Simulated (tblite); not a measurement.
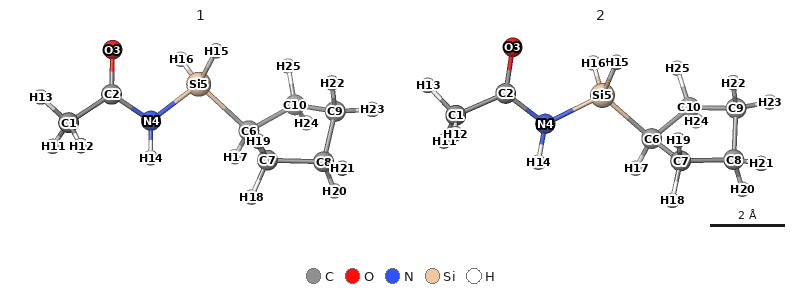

Two geometries of C$_{7}$H$_{15}$NOSi, drawn at one scale. One is the start of a relaxation, the other its converged end. Style: ball-and-stick. Shown at a tilt.

Computed with GFN2-xTB geometry optimisation, gas phase in tblite. 

Which geometry has the lower energy?

Structure 1 is the relaxed one. After 118 geometry steps the energy has fallen by 0.795 eV. H12 moves most after the best rigid fit: 0.77 Å. By element the largest moves are H 0.77 Å, Si 0.46 Å, C 0.46 Å, O 0.30 Å, N 0.18 Å. Among the contacts that change: O3–Si5 2.904 → 2.683 Å, C2–N4 1.420 → 1.347 Å, N4–H14 1.065 → 1.007 Å, C2–O3 1.268 → 1.215 Å. Bond angles that change, for instance: N4–Si5–C6 114.7° → 103.9°, H15–Si5–H16 105.6° → 114.1°, C8–C7–H18 105.9° → 112.1°. Among other motions, torsion angles change about Si5–C6 by about 20°.

Time and hardware: the GFN2-xTB geometry optimisation behind this (25 atoms in its input) took 2.2 s on one thread of Arm Neoverse N1, with a peak memory of 0.18 GiB. The host was shared with other jobs.
